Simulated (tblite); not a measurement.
## Geometry relaxation of Si₂₇H₃₄

Si₂₇H₃₄, computed with GFN2-xTB geometry optimisation, gas phase (tblite 0.8.0).

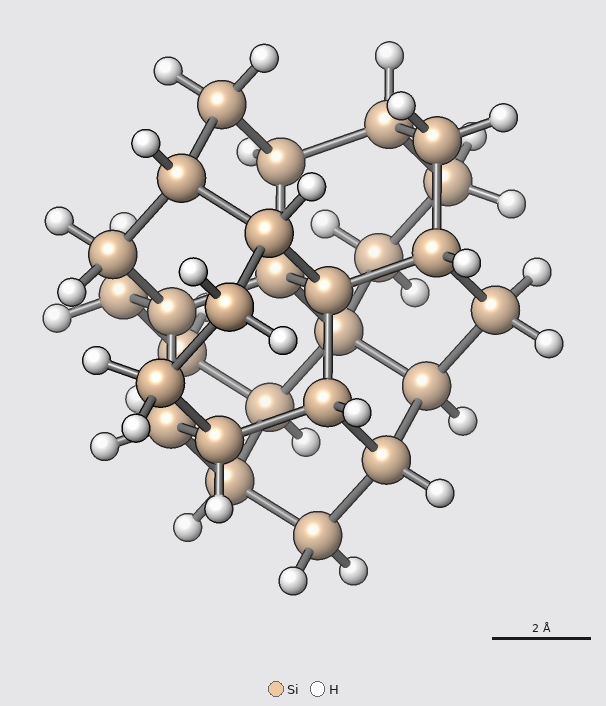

The input geometry (ball-and-stick view, seen at a tilt). Bond lengths as drawn: H–Si 1.43 to 1.44 Å and Si–Si 2.34 to 2.36 Å.

## Input
```
{"job": {"kind": "relax", "xc": "GFN2-xTB", "basis": "xTB"}, "charge": 0, "multiplicity": 1}
Si     3.058300    -0.056300    -3.972500
Si    -0.790100    -0.051900    -3.977800
Si     1.138400    -1.165400    -0.834300
Si     1.132500    -1.158700    -3.193200
Si    -2.708100    -1.164300    -0.831900
Si    -2.710400    -1.163600    -3.189600
Si    -0.786800    -4.487200    -0.838600
Si     3.056800    -0.051800     2.301800
Si     3.056100    -0.056600    -0.051800
Si    -0.789700    -0.055300     2.301900
Si    -0.789000    -0.055700    -0.053500
Si     1.130700    -1.165100     3.084200
Si     1.129800    -3.379600     2.305300
Si     1.135400    -3.380900    -0.054100
Si    -2.709300    -1.158000     3.084400
Si    -2.709000    -3.379700     2.306600
Si    -2.706700    -3.378400    -0.050500
Si     3.052300     2.159300    -0.836300
Si     3.052800     2.164500    -3.184500
Si    -0.784100     2.163600    -0.832600
Si    -0.789200     2.166500    -3.185500
Si     1.132300     3.272800     2.300100
Si     1.136600     3.275900    -0.044800
Si     3.049200     2.158400     3.082700
Si    -2.706600     3.273900     2.301200
Si    -2.713200     3.270400    -0.048900
Si    -0.786200     2.165000     3.083500
H      3.052800    -0.053900    -5.409700
H      4.229700    -0.732900    -3.492900
H     -0.785800    -0.054100    -5.407500
H      1.136800    -2.520200    -3.668100
H     -3.884700    -0.483000    -0.355100
H     -3.883800    -0.484200    -3.668900
H     -2.705000    -2.522100    -3.663300
H     -0.785700    -4.487100    -2.278600
H     -0.786400    -5.844400    -0.358200
H      4.228300    -0.733200     2.776200
H      4.230000    -0.730800    -0.534000
H      1.134300    -1.167000     4.524100
H      2.304200    -4.055700     2.781500
H      0.228100    -4.297100     2.950800
H      2.314900    -4.064700    -0.527700
H     -3.877900    -0.483300     2.600600
H     -2.704500    -1.163600     4.522400
H     -3.886500    -4.057400     2.782700
H     -1.804000    -4.293200     2.943600
H     -3.880400    -4.059000    -0.532000
H      4.228800     2.844100    -0.353000
H      4.230700     2.841900    -3.666800
H      2.150200     3.077900    -3.831700
H      0.117200     3.069900    -3.830600
H     -1.956100     2.842800    -3.667300
H      1.132800     4.628500     2.780400
H      1.129800     4.627300    -0.534400
H      4.229800     2.840600     2.605700
H      3.052900     2.165700     4.524800
H     -3.876200     2.586800     2.778400
H     -2.704400     4.636500     2.779600
H     -3.882700     2.591800    -0.527400
H     -2.708000     4.630900    -0.532400
H     -0.790700     2.163600     4.525700
```

The first line tells a small driver script what to run in tblite; the rest is the geometry in Å.

Command:
```bash
OMP_NUM_THREADS=4 python <driver script> task.json out
```

## The program's output
```
step      E/eV     max force
  0   -1729.13362    1.424
  1   -1729.53092    0.734
  2   -1729.70022    0.444
  3   -1729.75667    0.457
  4   -1729.88039    0.448
  5   -1729.97652    0.430
  6   -1730.04057    0.331
  7   -1730.06893    0.295
  8   -1730.09748    0.247
  9   -1730.13137    0.273
 10   -1730.15764    0.256
 11   -1730.17374    0.227
 12   -1730.18692    0.208
 13   -1730.20160    0.245
 14   -1730.21788    0.271
 15   -1730.23114    0.192
 16   -1730.23881    0.114
 17   -1730.24383    0.116
 18   -1730.24912    0.134
 19   -1730.25494    0.126
 20   -1730.26103    0.118
 21   -1730.26677    0.118
 22   -1730.27139    0.104
 23   -1730.27463    0.084
 24   -1730.27703    0.076
 25   -1730.27916    0.072
 26   -1730.28145    0.084
 27   -1730.28397    0.098
 28   -1730.28645    0.086
 29   -1730.28867    0.074
 30   -1730.29057    0.062
 31   -1730.29217    0.069
 32   -1730.29366    0.066
 33   -1730.29524    0.079
 34   -1730.29698    0.071
 35   -1730.29883    0.072
 36   -1730.30052    0.071
 37   -1730.30190    0.063
 38   -1730.30304    0.052
 39   -1730.30403    0.047
 40   -1730.30492    0.056
 41   -1730.30573    0.048
 42   -1730.30653    0.048
 43   -1730.30738    0.052
 44   -1730.30826    0.053
 45   -1730.30906    0.047
 46   -1730.30969    0.049
 47   -1730.31023    0.040
 48   -1730.31073    0.036
 49   -1730.31121    0.037
 50   -1730.31165    0.035
 51   -1730.31202    0.033
 52   -1730.31235    0.029
 53   -1730.31268    0.030
 54   -1730.31302    0.031
 55   -1730.31338    0.031
 56   -1730.31371    0.033
 57   -1730.31398    0.025
 58   -1730.31419    0.023
 59   -1730.31437    0.021
 60   -1730.31455    0.022
 61   -1730.31475    0.026
 62   -1730.31499    0.029
 63   -1730.31526    0.036
 64   -1730.31553    0.035
 65   -1730.31577    0.024
 66   -1730.31598    0.022
 67   -1730.31615    0.021
 68   -1730.31631    0.020
```

## Trajectory as extended XYZ (Å, eV, eV/Å), 3 of the 24 frames kept, from step=0 to step=68
```
61
Properties=species:S:1:pos:R:3:forces:R:3 step=0 energy=-1729.13362
Si    3.0583   -0.0563   -3.9725   -1.0210   0.6880   0.5050
Si   -0.7901   -0.0519   -3.9778   -0.1280   0.0350   0.9710
Si    1.1384   -1.1654   -0.8343    0.2710  -0.3410  -0.2840
Si    1.1325   -1.1587   -3.1932    0.1750   0.8650  -0.0400
Si   -2.7081   -1.1643   -0.8319    0.5060  -0.6610  -0.7460
Si   -2.7104   -1.1636   -3.1896    0.7380   0.6480   0.6270
Si   -0.7868   -4.4872   -0.8386    0.0020   0.8540   0.6110
Si    3.0568   -0.0518    2.3018   -0.6600   0.4440  -0.1160
Si    3.0561   -0.0566   -0.0518   -0.5220   0.5650   0.5240
Si   -0.7897   -0.0553    2.3019   -0.2010   0.0570   0.5440
Si   -0.7890   -0.0557   -0.0535   -0.2190   0.0000   0.0290
Si    1.1307   -1.1651    3.0842    0.1730  -0.3890  -0.7490
Si    1.1298   -3.3796    2.3053    0.3230   0.5270  -0.4010
Si    1.1354   -3.3809   -0.0541   -0.9400  -0.0570   0.4810
Si   -2.7093   -1.1580    3.0844    0.9650  -0.9320  -0.4770
Si   -2.7090   -3.3797    2.3066   -0.5520   0.7460  -0.4670
Si   -2.7067   -3.3784   -0.0505    0.8810   0.1430   0.5030
Si    3.0523    2.1593   -0.8363   -0.6790  -0.1130  -0.6020
Si    3.0528    2.1645   -3.1845    0.5560  -0.7420   0.3200
Si   -0.7841    2.1636   -0.8326   -0.1830   0.5660  -0.3970
Si   -0.7892    2.1665   -3.1855   -0.1670  -0.8510   0.2570
Si    1.1323    3.2728    2.3001    0.2020  -0.7380  -0.0230
Si    1.1366    3.2759   -0.0448    0.1920  -0.7330   0.3990
Si    3.0492    2.1584    3.0827   -0.5980  -0.2670  -0.4980
Si   -2.7066    3.2739    2.3012    0.7210  -0.3130  -0.6830
Si   -2.7132    3.2704   -0.0489    0.7930  -0.2400   0.8830
Si   -0.7862    2.1650    3.0835   -0.2370   0.3630  -0.7510
H     3.0528   -0.0539   -5.4097    0.1840  -0.1070  -0.5850
H     4.2297   -0.7329   -3.4929    0.5570  -0.2530   0.0450
H    -0.7858   -0.0541   -5.4075    0.0190  -0.0070  -0.8600
H     1.1368   -2.5202   -3.6681   -0.0370  -0.5650  -0.1540
H    -3.8847   -0.4830   -0.3551   -0.4440   0.3530   0.2390
H    -3.8838   -0.4842   -3.6689   -0.5040   0.0930  -0.2730
H    -2.7050   -2.5221   -3.6633   -0.1360  -0.4700  -0.2030
H    -0.7857   -4.4871   -2.2786   -0.0020  -0.1530  -0.5120
H    -0.7864   -5.8444   -0.3582   -0.0280  -0.5240  -0.0070
H     4.2283   -0.7332    2.7762    0.5770  -0.3500   0.2460
H     4.2300   -0.7308   -0.5340    0.5170  -0.3210  -0.2320
H     1.1343   -1.1670    4.5241   -0.0210   0.0480   0.6060
H     2.3042   -4.0557    2.7815    0.8480  -0.1390   0.1100
H     0.2281   -4.2971    2.9508   -0.5560  -0.1870   0.0810
H     2.3149   -4.0647   -0.5277    0.4710  -0.2010  -0.1610
H    -3.8779   -0.4833    2.6006   -0.5540   0.3100  -0.0880
H    -2.7045   -1.1636    4.5224   -0.1380   0.1500   0.5360
H    -3.8865   -4.0574    2.7827   -0.8000  -0.1530   0.0990
H    -1.8040   -4.2932    2.9436    0.6020  -0.1670   0.1480
H    -3.8804   -4.0590   -0.5320   -0.5440  -0.3000  -0.1890
H     4.2288    2.8441   -0.3530    0.4450   0.2490   0.1590
H     4.2307    2.8419   -3.6668    0.7640   0.1210  -0.1120
H     2.1502    3.0779   -3.8317   -0.5750   0.1380  -0.1090
H     0.1172    3.0699   -3.8306    0.6370   0.2460  -0.1480
H    -1.9561    2.8428   -3.6673   -0.9410   0.1800  -0.1060
H     1.1328    4.6285    2.7804   -0.0040   0.6160   0.2360
H     1.1298    4.6273   -0.5344    0.0010   0.5800  -0.2370
H     4.2298    2.8406    2.6057    0.4070   0.2360   0.0540
H     3.0529    2.1657    4.5248    0.1560   0.0850   0.4540
H    -3.8762    2.5868    2.7784   -0.4970  -0.1050   0.2750
H    -2.7044    4.6365    2.7796   -0.1690   0.3570   0.2340
H    -3.8827    2.5918   -0.5274   -0.5230  -0.1860  -0.3170
H    -2.7080    4.6309   -0.5324   -0.1350   0.3410  -0.2340
H    -0.7907    2.1636    4.5257    0.0320  -0.0390   0.5850
61
Properties=species:S:1:pos:R:3:forces:R:3 step=28 energy=-1730.28645
Si    3.0976   -0.0098   -4.0689   -0.0240  -0.0290  -0.0170
Si   -0.8433   -0.0472   -4.0070    0.0260  -0.0080  -0.0150
Si    1.1717   -1.1881   -0.8661    0.0380   0.0190   0.0170
Si    1.1589   -1.0136   -3.2391    0.0210  -0.0250  -0.0070
Si   -2.6444   -1.2619   -0.8983    0.0310  -0.0220  -0.0160
Si   -2.7199   -1.1755   -3.2239   -0.0390  -0.0180   0.0260
Si   -0.8120   -4.5225   -0.7403   -0.0230  -0.0080  -0.0170
Si    3.0572    0.0208    2.3635    0.0130  -0.0460  -0.0590
Si    3.0235    0.0228    0.0061   -0.0070  -0.0210   0.0210
Si   -0.7978   -0.0901    2.3864   -0.0200  -0.0110   0.0710
Si   -0.7994   -0.0551   -0.0370   -0.0030  -0.0050  -0.0330
Si    1.1923   -1.2131    3.0815   -0.0250   0.0130  -0.0110
Si    1.3540   -3.4001    2.2930    0.0120   0.0060   0.0160
Si    1.1058   -3.4138   -0.0289   -0.0020   0.0050  -0.0190
Si   -2.7092   -1.2368    3.1210    0.0760   0.0130  -0.0070
Si   -2.9943   -3.3808    2.3025   -0.0280  -0.0280  -0.0300
Si   -2.7358   -3.4344   -0.0152   -0.0240   0.0210   0.0410
Si    3.0732    2.1802   -0.9269   -0.0430   0.0040   0.0010
Si    3.3463    2.1395   -3.2428    0.0240   0.0220   0.0180
Si   -0.8285    2.2222   -0.8792    0.0020   0.0500  -0.0290
Si   -0.9845    2.1390   -3.2270   -0.0050   0.0300   0.0390
Si    1.1731    3.2352    2.3309   -0.0050   0.0250  -0.0110
Si    1.1651    3.2288   -0.0441    0.0030  -0.0030   0.0270
Si    3.0945    2.2002    3.1701   -0.0410   0.0650   0.0090
Si   -2.7414    3.2931    2.3237    0.0190  -0.0230   0.0800
Si   -2.7155    3.3005    0.0137    0.0340  -0.0310  -0.0500
Si   -0.8176    2.1975    3.0762    0.0130   0.0160   0.0030
H     3.1710   -0.0716   -5.5363   -0.0240   0.0200  -0.0240
H     4.2621   -0.8157   -3.6665    0.0010   0.0080   0.0170
H    -0.8204   -0.0646   -5.4839    0.0000   0.0050  -0.0180
H     1.1286   -2.4119   -3.7229    0.0020  -0.0290  -0.0050
H    -3.7919   -0.4982   -0.3572   -0.0420   0.0140  -0.0020
H    -3.9632   -0.5666   -3.7192    0.0040   0.0060   0.0040
H    -2.7862   -2.5476   -3.7478    0.0270  -0.0040   0.0090
H    -0.8143   -4.5103   -2.2121    0.0020  -0.0170  -0.0240
H    -0.8383   -5.9539   -0.4095    0.0150   0.0190   0.0150
H     4.2732   -0.6896    2.8073    0.0170  -0.0040   0.0120
H     4.2358   -0.6795   -0.4627    0.0050  -0.0060   0.0060
H     1.1851   -1.2108    4.5593   -0.0070   0.0010  -0.0020
H     2.6111   -4.0292    2.7223   -0.0020   0.0210  -0.0250
H     0.3436   -4.2714    2.9146    0.0220   0.0060  -0.0150
H     2.2879   -4.1030   -0.5892    0.0010   0.0080  -0.0020
H    -3.8448   -0.4017    2.6942   -0.0310   0.0050  -0.0270
H    -2.7941   -1.1748    4.5864    0.0200  -0.0060   0.0280
H    -4.2372   -4.0293    2.7511    0.0130   0.0330  -0.0180
H    -1.9490   -4.2340    2.8987   -0.0510   0.0290   0.0010
H    -3.9141   -4.1200   -0.5919    0.0110   0.0020   0.0100
H     4.2385    2.8774   -0.3365    0.0090   0.0060  -0.0110
H     4.5829    2.7841   -3.7113    0.0080  -0.0180   0.0170
H     2.3008    2.9941   -3.8330    0.0410  -0.0200  -0.0030
H     0.0293    3.0075   -3.8407   -0.0320  -0.0030   0.0150
H    -2.2481    2.7550   -3.6614    0.0150  -0.0080   0.0190
H     1.1555    4.6383    2.8009   -0.0070  -0.0150  -0.0160
H     1.1801    4.6357   -0.4960   -0.0090  -0.0150  -0.0070
H     4.3198    2.9148    2.7799   -0.0020   0.0040  -0.0010
H     3.1585    2.2524    4.6376   -0.0210  -0.0040   0.0070
H    -3.9551    2.6456    2.8424    0.0150  -0.0020   0.0000
H    -2.8375    4.6602    2.8605    0.0050  -0.0150   0.0040
H    -3.8938    2.6124   -0.5327   -0.0270  -0.0140   0.0020
H    -2.8479    4.6651   -0.5152    0.0040   0.0060  -0.0070
H    -0.7863    2.2273    4.5554    0.0010  -0.0200  -0.0060
61
Properties=species:S:1:pos:R:3:forces:R:3 step=68 energy=-1730.31631
Si    3.0895   -0.0194   -4.1091   -0.0040   0.0010  -0.0020
Si   -0.8298   -0.0446   -4.0135   -0.0020  -0.0080  -0.0060
Si    1.1810   -1.1711   -0.8789    0.0000  -0.0020   0.0120
Si    1.1681   -1.0245   -3.2511   -0.0040   0.0120  -0.0100
Si   -2.6399   -1.2487   -0.9098   -0.0020  -0.0070  -0.0040
Si   -2.6944   -1.2021   -3.2358    0.0060   0.0090   0.0010
Si   -0.8347   -4.5193   -0.7236   -0.0040  -0.0040   0.0020
Si    3.0651    0.0528    2.3699    0.0070  -0.0010  -0.0140
Si    3.0277    0.0264    0.0152   -0.0020   0.0030   0.0030
Si   -0.7757   -0.0879    2.3803    0.0000  -0.0100  -0.0030
Si   -0.7923   -0.0514   -0.0453    0.0020  -0.0030  -0.0010
Si    1.2102   -1.2086    3.0648   -0.0080  -0.0070   0.0000
Si    1.3905   -3.3817    2.2431    0.0080  -0.0060  -0.0010
Si    1.0984   -3.3999   -0.0722   -0.0070   0.0070  -0.0010
Si   -2.6824   -1.2150    3.1304   -0.0090  -0.0170   0.0040
Si   -3.0692   -3.3376    2.2946   -0.0050   0.0150   0.0100
Si   -2.7521   -3.4094   -0.0102    0.0090  -0.0110  -0.0060
Si    3.0632    2.1755   -0.9318   -0.0110   0.0120  -0.0020
Si    3.4240    2.1024   -3.2345    0.0010  -0.0070  -0.0020
Si   -0.8416    2.2243   -0.8691   -0.0080   0.0010  -0.0120
Si   -0.9974    2.1355   -3.2111   -0.0010   0.0010   0.0050
Si    1.1561    3.2712    2.3036    0.0010   0.0000   0.0030
Si    1.1536    3.2356   -0.0658    0.0080  -0.0050   0.0050
Si    3.0544    2.2388    3.1826    0.0030  -0.0060   0.0010
Si   -2.7404    3.2533    2.3783   -0.0090   0.0020  -0.0030
Si   -2.7324    3.2578    0.0617   -0.0020   0.0030  -0.0020
Si   -0.7920    2.1891    3.0862    0.0050   0.0050   0.0010
H     3.0835   -0.0168   -5.5804   -0.0020   0.0070  -0.0030
H     4.2575   -0.8545   -3.7885    0.0070  -0.0040  -0.0010
H    -0.8059   -0.0383   -5.4912   -0.0030   0.0030  -0.0020
H     1.1259   -2.4301   -3.7151    0.0050  -0.0010  -0.0070
H    -3.7956   -0.4797   -0.3896   -0.0100   0.0070  -0.0070
H    -3.9457   -0.6451   -3.7682   -0.0040  -0.0040   0.0040
H    -2.6958   -2.5888   -3.7247    0.0090   0.0000   0.0020
H    -0.8559   -4.6003   -2.1927   -0.0010  -0.0020  -0.0030
H    -0.8388   -5.9275   -0.3042   -0.0010   0.0050   0.0080
H     4.2916   -0.6311    2.8285    0.0070  -0.0010   0.0020
H     4.2389   -0.6769   -0.4533    0.0130  -0.0040   0.0020
H     1.1874   -1.2334    4.5411    0.0030   0.0000   0.0120
H     2.6845   -3.9641    2.6212    0.0050  -0.0020   0.0030
H     0.4279   -4.2935    2.8810   -0.0130   0.0060  -0.0010
H     2.2694   -4.0810   -0.6628    0.0000  -0.0060   0.0090
H    -3.8170   -0.3596    2.7350   -0.0020   0.0090   0.0030
H    -2.7240   -1.1746    4.5997    0.0020  -0.0020  -0.0030
H    -4.3858   -3.8694    2.6777    0.0100   0.0000   0.0030
H    -2.1255   -4.2636    2.9428   -0.0010  -0.0030   0.0000
H    -3.9192   -4.1001   -0.6003   -0.0100  -0.0020  -0.0030
H     4.2158    2.8879   -0.3334    0.0100   0.0060   0.0030
H     4.7378    2.6434   -3.6176   -0.0070   0.0010   0.0020
H     2.4841    3.0267   -3.8900    0.0030   0.0070  -0.0050
H    -0.0096    3.0355   -3.8208    0.0070  -0.0040   0.0020
H    -2.2810    2.7210   -3.6261    0.0050   0.0060  -0.0020
H     1.1109    4.6767    2.7583    0.0020   0.0040  -0.0030
H     1.1590    4.6322   -0.5455    0.0040   0.0020   0.0010
H     4.2927    2.9660    2.8669    0.0030   0.0020  -0.0020
H     3.0387    2.2616    4.6526   -0.0040   0.0000   0.0000
H    -3.9372    2.5869    2.9094    0.0050  -0.0020   0.0000
H    -2.8484    4.6174    2.9187    0.0000  -0.0050   0.0000
H    -3.9093    2.5499   -0.4653   -0.0020   0.0030   0.0000
H    -2.8862    4.6212   -0.4665   -0.0110  -0.0020  -0.0030
H    -0.7210    2.1833    4.5628   -0.0010   0.0030   0.0110
```

## Summary

```json
{"quantity": "outcome", "value": "converged"}
{"quantity": "total energy", "value": "−1730.3163 eV"}
{"quantity": "HOMO", "value": "−8.72 eV"}
{"quantity": "LUMO", "value": "−6.11 eV"}
{"quantity": "point group", "value": "C1"}
{"quantity": "dipole moment", "value": "0.77 D"}
{"quantity": "hardware", "value": "4 CPU threads, shared host"}
{"quantity": "wall time", "value": "80 s (CPU time 90 s)"}
{"quantity": "peak memory", "value": "0.13 GiB"}
```

Hardware: 4 threads of Intel Xeon Platinum 8375C. The machine was shared with other jobs.
